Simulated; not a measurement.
# WO2 monolayer (2H): energy less the reference against strain, fitted and tested on a withheld row

System: WO2 monolayer (2H), 1 W and 2 O in the cell. From the study “WO2 monolayer (2H) under uniaxial strain along a, the zigzag direction, with the width clamped”.

Method: DFT LDA, scalar-relativistic, plane waves, PAW; PAW set soft_1. Settings shared by all rows: cutoff 420 eV, 12×12×1 k-mesh. The width is clamped, so the contraction across the strain that a free sheet shows is left out. Spin-orbit coupling is left out, which can matter for the heavy elements here. The starting cell was built on a prototype and not taken from a measurement. The PAW files were made for PBE; the program adapts parts of them to the functional of the run, but their partial waves stay those of PBE, an approximation that was not tested in this session. Only the zone centre was solved, so an instability at another wavevector cannot show here.

Energies are extrapolated to zero smearing, and E0 is that at rest; the cell is clamped and the atoms are relaxed.

The table, with one value held back:

```csv
strain (%),energy less the reference (meV/atom)
-3,19.30
-2,8.39
-1,2.05
0,0.00
1,1.97
2,7.68
3,16.92
4,29.41
5,?
```

Choose a law, fit it, and give the withheld energy less the reference (strain = 5 %).

**Law.** Counted from rest, the energy starts with the square of the strain, and a cubic term holds the first anharmonic part. In symbols, E = c2 x² + c3 x³, x in %, with energy less the reference in meV/atom.

**Fit.** Least squares on 7 rows gives c2 = 2.0124 and c3 = -0.043715.

```csv
strain (%),computed,fit,computed − fit
-3,19.30,19.292,0.008
-2,8.39,8.399,-0.009
-1,2.05,2.056,-0.006
1,1.97,1.969,0.001
2,7.68,7.700,-0.020
3,16.92,16.931,-0.011
4,29.41,29.401,0.009
```

The cubic term is negative, so stretching costs less than compression of the same size.

**Prediction.** At strain = 5 % the law predicts 44.846 meV/atom. The computed value is 44.96 meV/atom, 0.114 above the prediction. The row lies beyond the fitted rows, so this is an extrapolation. The miss is 11 times the rms residual of the fit, 0.011.

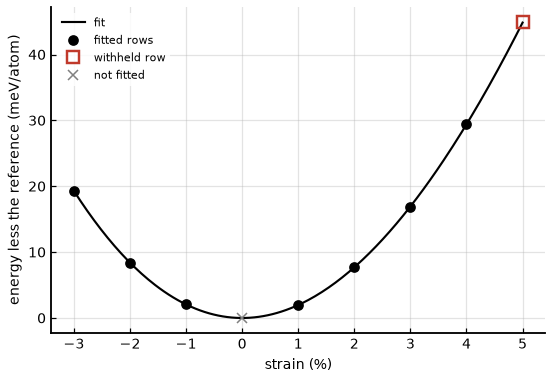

The rows, the fitted law and the withheld row.

Wall times in the study that this comes from, which may hold more runs than are used here (LDA, WO2, 3 atoms, k-mesh 12×12×1, cutoff 420 eV), all on 4 threads of Arm Neoverse V2, shared host:

| run | runs | wall time |
| --- | --- | --- |
| cell relaxation | 2 | 7.7 to 13 s each |
| DFPT phonons | 9 | 23 to 33 s each |
| relaxation of atoms | 8 | 14 to 16 s each |

[Logs are printed without paths, hosts, clocks, repeated set-up lines and the standing remarks that a program may print on its own settings, such as how far it seeks lower states.]

[Hosts, paths, dates, database ids (printed as entryN), source tags and the programs' standing remarks are cut or masked in the printed files.]
